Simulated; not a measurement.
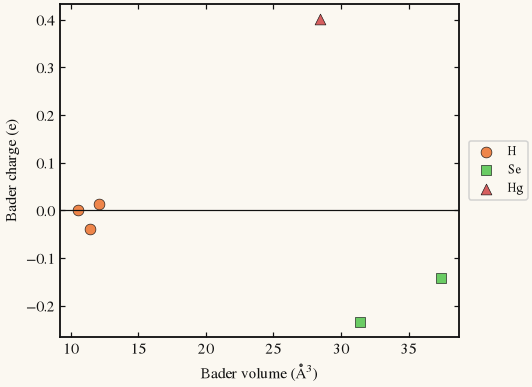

Bader charges of the atoms (positive: electrons lost), against the volumes of their basins.

The input:

```
crystal:
  lattice:
    - [-3.252289, 6.480468, 3.25786]
    - [3.230183, 0.007505, 3.220745]
    - [3.237441, 3.232687, 0.000247]
  atoms:
    - { symbol: Se, position: [0.993616, 0.9855, 0.014408] }
    - { symbol: Se, position: [0.507371, 0.503177, 0.995711] }
    - { symbol: H, position: [0.119338, 0.363245, 0.247619] }
    - { symbol: H, position: [0.615694, 0.874772, 0.256765] }
    - { symbol: H, position: [0.373184, 0.140855, 0.725774] }
    - { symbol: Hg, position: [0.874768, 0.621459, 0.76271] }
kpoints:
  mp_grid: { grid: [3, 5, 5], shift: [0.0, 0.0, 0.0] }
magnetization:
  spin_polarized: false
scf:
  occupations: { method: fermi_dirac, width: 0.0921 }
  lower_state_search: "off"
  max_iter: 200
hamiltonian:
  pseudopotentials: { kind: paw }
  xc: { exchange: { pbe: 0.62, rpbe: 0.38 }, correlation: pbe }
basis:
  ecutwfc: 420
  fft_grid_basis: typed
output:
  forces: true
  stress: true
  eigenvalues: true
  bader: true
  populations: true
  elf: true
  write_potential: true
  volumetric_format: npy
  dos:
    e_range: [-12, 8]
    de: 0.05
    projected: { site_lists: { H: [H], Hg: [Hg], Se: [Se] } }
checkpoint:
  read: saved_state
```

> What are the charges by element?

The Bader charges are Hg +0.40 e, H from −0.04 to +0.01 e and Se from −0.23 to −0.14 e. Summed over the cell, Hg gives up most (0.4 e) and Se takes most (0.4 e).

> Which atoms take the most room?

Se has the largest basins, 34.4 Å³ on average, and H the smallest, 11.3 Å³.

The atoms aren't at rest in this cell (largest force 0.7 eV/Å), so the relaxed material can differ. Spin-orbit coupling is left out, which matters for Hg.

The run behind this (6 atoms in its input) took 62 s of wall time on one thread (processor not recorded). The program was a development build.
